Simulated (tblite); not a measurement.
**Run report: Si₃H₇SClO₃, geometry relaxation**

The run: geometry relaxation of Si₃H₇SClO₃. Method and program: GFN2-xTB geometry optimisation, gas phase (tblite 0.8.0).

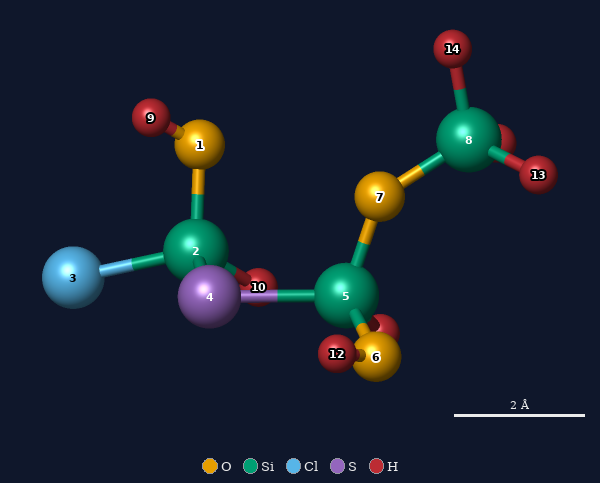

The starting structure (ball-and-stick view, seen at a tilt; atoms are numbered from 1 in the order of the input). Bond lengths as drawn: Cl–Si 2.05 Å, H–O 0.97 Å, H–Si 1.47 to 1.49 Å, O–Si 1.64 to 1.66 Å and S–Si 2.11 to 2.12 Å.

### Input file
```
{"job": {"xc": "GFN2-xTB", "basis": "xTB", "kind": "relax"}, "charge": 0, "multiplicity": 1}
O      1.787400     0.966300     1.757500
Si     2.383700     0.070400     0.506500
Cl     4.393700     0.492200     0.519500
S      1.535800     0.789000    -1.290100
Si    -0.192100    -0.428900    -1.119800
O     -0.854900    -0.412600    -2.645300
O     -1.229200     0.279700    -0.071300
Si    -2.573400    -0.121100     0.799100
H      2.072400     1.892000     1.757100
H      2.208800    -1.385600     0.750400
H      0.127800    -1.818200    -0.745500
H     -0.713600     0.413900    -3.124600
H     -3.684300    -0.490400    -0.119000
H     -2.993000     1.029000     1.621600
H     -2.273400    -1.267900     1.679300
```

The first line tells a small driver script what to run in tblite; the rest is the geometry in Å.

Hardware: 1 CPU thread, shared host.

Run as:
```bash
OMP_NUM_THREADS=1 python <driver script> task.json out
```

### Output
```
step      E/eV     max force
  0    -790.56329    1.572
  1    -790.66338    0.682
  2    -790.71643    0.523
  3    -790.74102    0.454
  4    -790.77481    0.512
  5    -790.79245    0.451
  6    -790.81587    0.414
  7    -790.83229    0.432
  8    -790.84655    0.242
  9    -790.85485    0.238
 10    -790.86302    0.205
 11    -790.87246    0.341
 12    -790.88305    0.371
 13    -790.89237    0.294
 14    -790.89779    0.175
 15    -790.90008    0.127
 16    -790.90212    0.139
 17    -790.90477    0.172
 18    -790.90755    0.198
 19    -790.91012    0.151
 20    -790.91199    0.106
 21    -790.91343    0.120
 22    -790.91499    0.131
 23    -790.91718    0.141
 24    -790.91928    0.150
 25    -790.92118    0.147
 26    -790.92243    0.088
 27    -790.92320    0.062
 28    -790.92400    0.070
 29    -790.92520    0.133
 30    -790.92710    0.184
 31    -790.92968    0.186
 32    -790.93215    0.123
 33    -790.93394    0.111
 34    -790.93554    0.135
 35    -790.93789    0.213
 36    -790.94191    0.279
 37    -790.94594    0.247
 38    -790.95141    0.165
 39    -790.95437    0.107
 40    -790.95623    0.144
 41    -790.95771    0.142
 42    -790.95955    0.092
 43    -790.96089    0.148
 44    -790.96210    0.099
 45    -790.96304    0.075
 46    -790.96395    0.067
 47    -790.96445    0.068
 48    -790.96537    0.090
 49    -790.96686    0.146
 50    -790.96897    0.157
 51    -790.97067    0.106
 52    -790.97166    0.084
 53    -790.97244    0.078
 54    -790.97351    0.164
 55    -790.97517    0.162
 56    -790.97811    0.153
 57    -790.97963    0.055
 58    -790.98032    0.059
 59    -790.98092    0.052
 60    -790.98152    0.054
 61    -790.98222    0.072
 62    -790.98306    0.084
 63    -790.98423    0.090
 64    -790.98581    0.108
 65    -790.98736    0.100
 66    -790.98894    0.090
 67    -790.99039    0.086
 68    -790.99197    0.084
 69    -790.99373    0.095
 70    -790.99606    0.125
 71    -790.99797    0.071
 72    -790.99955    0.113
 73    -791.00079    0.083
 74    -791.00221    0.070
 75    -791.00311    0.087
 76    -791.00473    0.086
 77    -791.00601    0.072
 78    -791.00717    0.070
 79    -791.00841    0.067
 80    -791.00939    0.070
 81    -791.01009    0.050
 82    -791.01069    0.062
 83    -791.01131    0.060
 84    -791.01187    0.044
 85    -791.01232    0.043
 86    -791.01271    0.051
 87    -791.01317    0.060
 88    -791.01393    0.064
 89    -791.01479    0.064
 90    -791.01577    0.066
 91    -791.01669    0.072
 92    -791.01757    0.073
 93    -791.01854    0.093
 94    -791.01986    0.097
 95    -791.02164    0.105
 96    -791.02351    0.172
 97    -791.02519    0.109
 98    -791.02677    0.175
 99    -791.02905    0.122
100    -791.03087    0.107
101    -791.03134    0.108
102    -791.03223    0.064
103    -791.03243    0.075
104    -791.03276    0.040
105    -791.03276    0.040
106    -791.03288    0.034
107    -791.03319    0.052
108    -791.03358    0.082
109    -791.03411    0.088
110    -791.03449    0.049
111    -791.03466    0.028
112    -791.03475    0.028
113    -791.03487    0.044
114    -791.03511    0.059
115    -791.03546    0.062
116    -791.03589    0.057
117    -791.03629    0.042
118    -791.03660    0.051
119    -791.03688    0.056
120    -791.03725    0.056
121    -791.03773    0.068
122    -791.03837    0.089
123    -791.03913    0.087
124    -791.03982    0.074
125    -791.04027    0.058
126    -791.04058    0.056
127    -791.04091    0.066
128    -791.04131    0.080
129    -791.04165    0.059
130    -791.04198    0.040
131    -791.04215    0.028
132    -791.04229    0.032
133    -791.04248    0.040
134    -791.04279    0.058
135    -791.04310    0.052
136    -791.04329    0.032
137    -791.04340    0.028
138    -791.04351    0.035
139    -791.04367    0.050
140    -791.04388    0.055
141    -791.04410    0.040
142    -791.04425    0.031
143    -791.04436    0.025
144    -791.04446    0.034
145    -791.04462    0.044
146    -791.04484    0.052
147    -791.04511    0.069
148    -791.04537    0.066
149    -791.04560    0.047
150    -791.04580    0.040
151    -791.04599    0.049
152    -791.04616    0.046
153    -791.04632    0.038
154    -791.04644    0.040
155    -791.04653    0.024
156    -791.04660    0.021
157    -791.04665    0.020
158    -791.04670    0.024
159    -791.04675    0.023
160    -791.04680    0.021
161    -791.04684    0.015
162    -791.04688    0.014
163    -791.04692    0.018
164    -791.04697    0.020
165    -791.04702    0.021
166    -791.04705    0.016
167    -791.04707    0.008
168    -791.04708    0.014
169    -791.04710    0.020
170    -791.04713    0.018
171    -791.04715    0.010
172    -791.04716    0.008
173    -791.04717    0.008
174    -791.04718    0.014
175    -791.04720    0.018
176    -791.04723    0.016
177    -791.04725    0.010
178    -791.04726    0.008
179    -791.04727    0.010
180    -791.04729    0.016
181    -791.04732    0.019
182    -791.04735    0.015
183    -791.04737    0.006
184    -791.04737    0.010
185    -791.04738    0.008
186    -791.04739    0.011
187    -791.04741    0.017
188    -791.04742    0.019
189    -791.04743    0.015
190    -791.04744    0.007
191    -791.04745    0.008
192    -791.04746    0.012
193    -791.04747    0.015
194    -791.04748    0.015
195    -791.04749    0.010
196    -791.04751    0.010
197    -791.04752    0.008
198    -791.04753    0.012
199    -791.04755    0.013
200    -791.04758    0.019
201    -791.04761    0.021
202    -791.04765    0.023
203    -791.04768    0.024
204    -791.04771    0.017
205    -791.04774    0.015
206    -791.04777    0.017
207    -791.04780    0.013
208    -791.04782    0.014
209    -791.04784    0.013
210    -791.04787    0.014
211    -791.04788    0.007
212    -791.04789    0.008
213    -791.04790    0.007
214    -791.04791    0.012
215    -791.04793    0.015
216    -791.04794    0.010
217    -791.04796    0.007
218    -791.04796    0.007
219    -791.04798    0.012
220    -791.04800    0.017
221    -791.04802    0.017
222    -791.04805    0.017
223    -791.04807    0.013
224    -791.04809    0.013
225    -791.04812    0.019
226    -791.04816    0.019
227    -791.04820    0.021
228    -791.04823    0.015
229    -791.04826    0.012
230    -791.04829    0.014
231    -791.04832    0.012
232    -791.04834    0.013
233    -791.04836    0.011
234    -791.04837    0.015
235    -791.04840    0.015
236    -791.04842    0.011
237    -791.04844    0.011
238    -791.04846    0.014
239    -791.04848    0.018
240    -791.04850    0.016
241    -791.04853    0.010
242    -791.04855    0.009
243    -791.04856    0.009
244    -791.04858    0.009
245    -791.04859    0.006
246    -791.04859    0.007
247    -791.04860    0.006
248    -791.04861    0.009
249    -791.04862    0.012
250    -791.04863    0.010
251    -791.04863    0.008
252    -791.04864    0.009
253    -791.04865    0.011
254    -791.04866    0.014
255    -791.04868    0.012
256    -791.04868    0.008
257    -791.04869    0.008
258    -791.04870    0.009
259    -791.04871    0.013
260    -791.04873    0.013
261    -791.04874    0.016
262    -791.04876    0.016
263    -791.04877    0.010
264    -791.04879    0.010
265    -791.04880    0.009
266    -791.04881    0.010
267    -791.04882    0.006
268    -791.04882    0.005
269    -791.04882    0.005
270    -791.04883    0.004
271    -791.04883    0.005
272    -791.04883    0.005
273    -791.04884    0.003
```

### Trajectory as extended XYZ (Å, eV, eV/Å), 12 frames, from step=0 to step=273
```
15
Properties=species:S:1:pos:R:3:forces:R:3 step=0 energy=-790.56329
O     1.7874    0.9663    1.7575    0.3640  -0.1950  -0.6860
Si    2.3837    0.0704    0.5065    0.6990   0.0710   1.1990
Cl    4.3937    0.4922    0.5195   -0.4080  -0.1800  -0.1460
S     1.5358    0.7890   -1.2901    0.1290   0.0570  -0.1890
Si   -0.1921   -0.4289   -1.1198   -1.2920  -0.1420  -0.8840
O    -0.8549   -0.4126   -2.6453    0.5860   0.3310   1.0630
O    -1.2292    0.2797   -0.0713    0.0030  -0.5760   0.0420
Si   -2.5734   -0.1211    0.7991   -0.3520  -0.0930   0.0050
H     2.0724    1.8920    1.7571   -0.2700  -0.4160   0.1820
H     2.2088   -1.3856    0.7504   -0.0060   0.8250  -0.0080
H     0.1278   -1.8182   -0.7455   -0.2170   0.5340  -0.2400
H    -0.7136    0.4139   -3.1246   -0.1440  -0.4490   0.0410
H    -3.6843   -0.4904   -0.1190    0.4450   0.1120   0.1450
H    -2.9930    1.0290    1.6216    0.3620  -0.0600  -0.3010
H    -2.2734   -1.2679    1.6793    0.1030   0.1810  -0.2220
15
Properties=species:S:1:pos:R:3:forces:R:3 step=24 energy=-790.91928
O     1.8919    0.9217    1.8757   -0.0310   0.0130  -0.0030
Si    2.4775    0.1344    0.5937    0.0110  -0.0340   0.0340
Cl    4.4331    0.4951    0.3539    0.0600   0.0350   0.0190
S     1.5390    0.7230   -1.2370   -0.1030   0.0210  -0.1070
Si   -0.2589   -0.4365   -1.1965   -0.0190  -0.0660  -0.0080
O    -1.0025   -0.3282   -2.6260    0.0630   0.0480   0.0750
O    -1.1812    0.1356   -0.0049    0.0180  -0.0560  -0.0530
Si   -2.5618   -0.1326    0.8225    0.0650   0.0010  -0.0400
H     1.8249    1.8727    1.9387   -0.0120  -0.0140  -0.0130
H     2.2248   -1.2459    0.9282   -0.0160  -0.0310   0.0280
H     0.0347   -1.8404   -0.9703   -0.0240   0.0820  -0.0420
H    -0.7550    0.3098   -3.2913    0.0180  -0.0180   0.0370
H    -3.6143   -0.4735   -0.1298   -0.0280   0.0280  -0.0020
H    -2.7755    1.1324    1.5139    0.0110   0.0170  -0.0030
H    -2.2811   -1.2597    1.7043   -0.0130  -0.0280   0.0790
15
Properties=species:S:1:pos:R:3:forces:R:3 step=49 energy=-790.96686
O     1.7405    0.9131    1.8470   -0.0200  -0.0360   0.0160
Si    2.4418    0.1406    0.6152   -0.0890  -0.0240  -0.0230
Cl    4.3664    0.6581    0.4312    0.0900   0.0270   0.0360
S     1.5352    0.6402   -1.2623    0.0600   0.0550   0.0030
Si   -0.2426   -0.5420   -1.2812   -0.1110  -0.0900   0.0280
O    -1.0866   -0.0670   -2.5733    0.0250  -0.0170   0.0190
O    -1.1099   -0.3028    0.0458    0.0050  -0.0150   0.0360
Si   -2.4890   -0.1290    0.8978    0.0320   0.0470  -0.0440
H     1.5836    1.8542    1.8804   -0.0020   0.0090  -0.0220
H     2.2708   -1.2479    0.9694   -0.0040  -0.0020   0.0120
H     0.0839   -1.9555   -1.3312    0.0160   0.0310   0.0000
H    -0.6223    0.2966   -3.3228   -0.0540   0.0220  -0.0530
H    -3.6165   -0.3466   -0.0052    0.0120   0.0000   0.0180
H    -2.4484    1.2379    1.4163    0.0080  -0.0140  -0.0040
H    -2.4117   -1.1420    1.9481    0.0340   0.0070  -0.0230
15
Properties=species:S:1:pos:R:3:forces:R:3 step=74 energy=-791.00221
O     1.3977    0.8226    1.7899    0.0280  -0.0570   0.0150
Si    2.2923    0.1208    0.6414   -0.0360   0.0330   0.0330
Cl    4.1895    0.7799    0.7068   -0.0190   0.0120   0.0010
S     1.5380    0.6076   -1.3070    0.0250   0.0210   0.0050
Si   -0.2035   -0.6367   -1.3730   -0.0330   0.0170   0.0380
O    -1.2039   -0.0726   -2.5073    0.0330   0.0130   0.0010
O    -0.9591   -0.6187    0.0440   -0.0590   0.0050  -0.0240
Si   -2.2260   -0.0628    0.9140    0.0460  -0.0060  -0.0370
H     1.2496    1.7631    1.8647   -0.0010  -0.0080  -0.0310
H     2.2062   -1.2824    0.9759   -0.0260   0.0450  -0.0280
H     0.2162   -2.0026   -1.6066   -0.0530  -0.0410   0.0210
H    -0.8837    0.3646   -3.2924    0.0200  -0.0200   0.0220
H    -3.4243   -0.1846    0.0860    0.0150  -0.0150   0.0320
H    -1.9681    1.3375    1.2502    0.0280   0.0190  -0.0080
H    -2.2252   -0.9280    2.0887    0.0330  -0.0190  -0.0390
15
Properties=species:S:1:pos:R:3:forces:R:3 step=99 energy=-791.02905
O     1.1558    0.7212    1.7690    0.0120   0.0240  -0.0360
Si    2.1712    0.1186    0.6632   -0.0110   0.0150  -0.0020
Cl    3.9976    0.9240    0.8823    0.0020   0.0280  -0.0210
S     1.5115    0.5615   -1.3277   -0.0010  -0.0460   0.0410
Si   -0.2221   -0.7029   -1.4712    0.0000   0.0990   0.0720
O    -1.1434   -0.1090   -2.6523    0.0170   0.0580  -0.1020
O    -1.0368   -0.7008   -0.0912   -0.0080   0.0380   0.0250
Si   -2.0439   -0.0002    0.9800   -0.0220  -0.0980   0.0490
H     0.9379    1.6507    1.8306    0.0050  -0.0750   0.0070
H     2.1842   -1.2949    0.9532   -0.0380  -0.0100   0.0080
H     0.1473   -2.0836   -1.6636    0.0570  -0.0830  -0.0490
H    -0.7736    0.4298   -3.3496   -0.0290  -0.0540   0.0450
H    -3.3829   -0.0569    0.3959    0.0190  -0.0020   0.0190
H    -1.6335    1.3874    1.1903   -0.0030   0.0480   0.0030
H    -1.8735   -0.8370    2.1662    0.0020   0.0600  -0.0590
15
Properties=species:S:1:pos:R:3:forces:R:3 step=124 energy=-791.03982
O     1.1049    0.6246    1.7585    0.0250   0.0100  -0.0230
Si    2.1633    0.0937    0.6578    0.0040  -0.0240  -0.0300
Cl    3.9527    0.9695    0.8923    0.0140   0.0230   0.0310
S     1.5483    0.5368   -1.3445    0.0130   0.0260   0.0440
Si   -0.2194   -0.6696   -1.4809   -0.0390  -0.0590  -0.0230
O    -1.1204   -0.0801   -2.6819    0.0490   0.0090  -0.0410
O    -1.0600   -0.6105   -0.1216    0.0170  -0.0180   0.0130
Si   -2.0360    0.0399    1.0052    0.0010   0.0180  -0.0010
H     0.8753    1.5447    1.8709   -0.0170  -0.0030   0.0060
H     2.2015   -1.3228    0.9338    0.0000  -0.0120  -0.0020
H     0.1472   -2.0611   -1.6551   -0.0220   0.0290  -0.0010
H    -0.7137    0.3626   -3.4232   -0.0310  -0.0070   0.0020
H    -3.3979   -0.1341    0.5119   -0.0320   0.0050  -0.0080
H    -1.7087    1.4599    1.1567   -0.0090   0.0050  -0.0020
H    -1.7416   -0.7454    2.1953    0.0260  -0.0020   0.0360
15
Properties=species:S:1:pos:R:3:forces:R:3 step=148 energy=-791.04537
O     1.1021    0.5344    1.7705   -0.0090  -0.0110   0.0070
Si    2.1824    0.0676    0.6630    0.0130   0.0020   0.0080
Cl    3.9347    1.0031    0.9561   -0.0140  -0.0040  -0.0090
S     1.5492    0.5443   -1.3232    0.0150   0.0480  -0.0430
Si   -0.2261   -0.6510   -1.4879    0.0030  -0.0120   0.0020
O    -1.1143   -0.0692   -2.7007   -0.0070   0.0010   0.0090
O    -1.0757   -0.5749   -0.1354   -0.0130  -0.0240   0.0060
Si   -2.0325    0.0771    1.0064   -0.0070   0.0050   0.0050
H     0.8045    1.4350    1.8818    0.0010  -0.0090  -0.0030
H     2.2719   -1.3568    0.8859   -0.0020   0.0010   0.0180
H     0.1313   -2.0423   -1.6574   -0.0030  -0.0340   0.0030
H    -0.7146    0.3380   -3.4638    0.0200   0.0200  -0.0210
H    -3.4033   -0.2140    0.5963   -0.0030   0.0060  -0.0010
H    -1.7871    1.5212    1.0550   -0.0020   0.0120   0.0060
H    -1.6269   -0.6046    2.2288    0.0080   0.0000   0.0130
15
Properties=species:S:1:pos:R:3:forces:R:3 step=173 energy=-791.04717
O     1.0922    0.5051    1.7726   -0.0040  -0.0020  -0.0060
Si    2.1769    0.0663    0.6575    0.0080   0.0010   0.0020
Cl    3.9148    1.0277    0.9455   -0.0020   0.0020   0.0020
S     1.5305    0.5516   -1.3228    0.0000   0.0030  -0.0020
Si   -0.2323   -0.6654   -1.4885    0.0000  -0.0040  -0.0030
O    -1.0925   -0.0891   -2.7247   -0.0010  -0.0010   0.0000
O    -1.1019   -0.5912   -0.1466   -0.0010   0.0050  -0.0050
Si   -2.0252    0.0861    1.0096    0.0030   0.0010  -0.0030
H     0.7694    1.3971    1.8813    0.0010  -0.0010   0.0050
H     2.2876   -1.3570    0.8780    0.0010  -0.0010   0.0020
H     0.1269   -2.0587   -1.6450   -0.0010  -0.0010   0.0030
H    -0.6763    0.3808   -3.4429   -0.0040  -0.0010   0.0030
H    -3.4053   -0.2050    0.6330    0.0000   0.0030   0.0000
H    -1.7750    1.5311    1.0312    0.0010   0.0010   0.0000
H    -1.5942   -0.5715    2.2370   -0.0010  -0.0040   0.0020
15
Properties=species:S:1:pos:R:3:forces:R:3 step=198 energy=-791.04753
O     1.0778    0.4806    1.7651    0.0070   0.0040  -0.0020
Si    2.1758    0.0671    0.6529   -0.0020  -0.0020  -0.0070
Cl    3.8917    1.0640    0.9527    0.0010   0.0000   0.0010
S     1.5288    0.5448   -1.3292    0.0050   0.0050   0.0020
Si   -0.2344   -0.6728   -1.4918   -0.0020   0.0030   0.0010
O    -1.0882   -0.1104   -2.7386    0.0030   0.0040  -0.0070
O    -1.1105   -0.5815   -0.1555   -0.0010  -0.0010   0.0020
Si   -2.0206    0.0953    1.0110   -0.0030   0.0010   0.0000
H     0.7737    1.3749    1.9046   -0.0060  -0.0030   0.0050
H     2.3110   -1.3549    0.8690    0.0020   0.0010   0.0010
H     0.1248   -2.0675   -1.6331   -0.0040   0.0000   0.0000
H    -0.6769    0.3833   -3.4437   -0.0010  -0.0090   0.0080
H    -3.4049   -0.1742    0.6336   -0.0020  -0.0020   0.0020
H    -1.7567    1.5377    1.0461    0.0070   0.0000  -0.0020
H    -1.5959   -0.5785    2.2322   -0.0040  -0.0020  -0.0030
15
Properties=species:S:1:pos:R:3:forces:R:3 step=223 energy=-791.04807
O     1.0806    0.4181    1.7708    0.0000  -0.0070   0.0060
Si    2.1875    0.0748    0.6445   -0.0040   0.0000  -0.0070
Cl    3.8613    1.1372    0.9552    0.0040   0.0010   0.0000
S     1.5140    0.5565   -1.3272   -0.0030   0.0110  -0.0060
Si   -0.2410   -0.6733   -1.4884   -0.0040  -0.0060   0.0040
O    -1.0857   -0.1313   -2.7502    0.0020  -0.0020  -0.0010
O    -1.1380   -0.5708   -0.1667    0.0030   0.0080   0.0060
Si   -2.0239    0.1175    1.0107    0.0000   0.0050   0.0060
H     0.7460    1.2952    1.9453    0.0010   0.0010  -0.0040
H     2.3832   -1.3447    0.8292    0.0010  -0.0040   0.0060
H     0.1244   -2.0687   -1.6052    0.0030  -0.0030  -0.0020
H    -0.6645    0.3335   -3.4686   -0.0010   0.0010   0.0010
H    -3.4177   -0.0963    0.6342   -0.0010  -0.0030  -0.0060
H    -1.7080    1.5492    1.0700    0.0010  -0.0020  -0.0030
H    -1.6227   -0.5890    2.2215   -0.0020  -0.0010  -0.0010
15
Properties=species:S:1:pos:R:3:forces:R:3 step=248 energy=-791.04861
O     1.0995    0.3461    1.7765    0.0020  -0.0010   0.0020
Si    2.2033    0.0807    0.6268    0.0040  -0.0010   0.0070
Cl    3.8443    1.1894    0.9507   -0.0030  -0.0010   0.0000
S     1.4892    0.5982   -1.3215   -0.0050   0.0010  -0.0080
Si   -0.2378   -0.6711   -1.4720    0.0020  -0.0020  -0.0040
O    -1.0841   -0.1764   -2.7519   -0.0010   0.0000   0.0050
O    -1.1430   -0.5522   -0.1568    0.0010  -0.0040  -0.0010
Si   -2.0369    0.1443    1.0087   -0.0080   0.0010  -0.0040
H     0.7142    1.1992    1.9649    0.0040   0.0010   0.0010
H     2.4494   -1.3365    0.7664    0.0030   0.0020   0.0000
H     0.1535   -2.0617   -1.5570   -0.0010   0.0000   0.0000
H    -0.6711    0.2934   -3.4718    0.0010   0.0020   0.0010
H    -3.4277   -0.0228    0.5987    0.0030   0.0010   0.0010
H    -1.6771    1.5647    1.0947   -0.0020   0.0050  -0.0010
H    -1.6802   -0.5873    2.2187    0.0000  -0.0020   0.0010
15
Properties=species:S:1:pos:R:3:forces:R:3 step=273 energy=-791.04884
O     1.1201    0.2999    1.7836   -0.0010   0.0000  -0.0010
Si    2.2185    0.0829    0.6190    0.0000   0.0000  -0.0020
Cl    3.8329    1.2291    0.9445    0.0010   0.0020   0.0010
S     1.4753    0.6105   -1.3167    0.0010   0.0010   0.0020
Si   -0.2396   -0.6746   -1.4616   -0.0020  -0.0020  -0.0010
O    -1.0874   -0.1932   -2.7457   -0.0010   0.0010   0.0000
O    -1.1481   -0.5553   -0.1481    0.0010  -0.0010   0.0010
Si   -2.0518    0.1603    0.9982    0.0000   0.0000   0.0000
H     0.7222    1.1411    1.9976   -0.0020   0.0000   0.0000
H     2.5046   -1.3291    0.7325   -0.0010   0.0000   0.0000
H     0.1603   -2.0630   -1.5366    0.0000  -0.0020  -0.0010
H    -0.6780    0.2832   -3.4634    0.0000   0.0000   0.0020
H    -3.4393    0.0099    0.5717    0.0030   0.0010  -0.0010
H    -1.6742    1.5762    1.0836    0.0000   0.0000   0.0000
H    -1.7197   -0.5700    2.2165    0.0010   0.0000   0.0000
```

### Key numbers

```json
{"quantity": "outcome", "value": "converged"}
{"quantity": "total energy", "value": "−791.0488 eV"}
{"quantity": "wall time", "value": "13 s"}
{"quantity": "peak memory", "value": "0.22 GiB"}
```

Hardware used: one thread of Intel Xeon at 2.5 GHz. The machine was shared with other jobs.
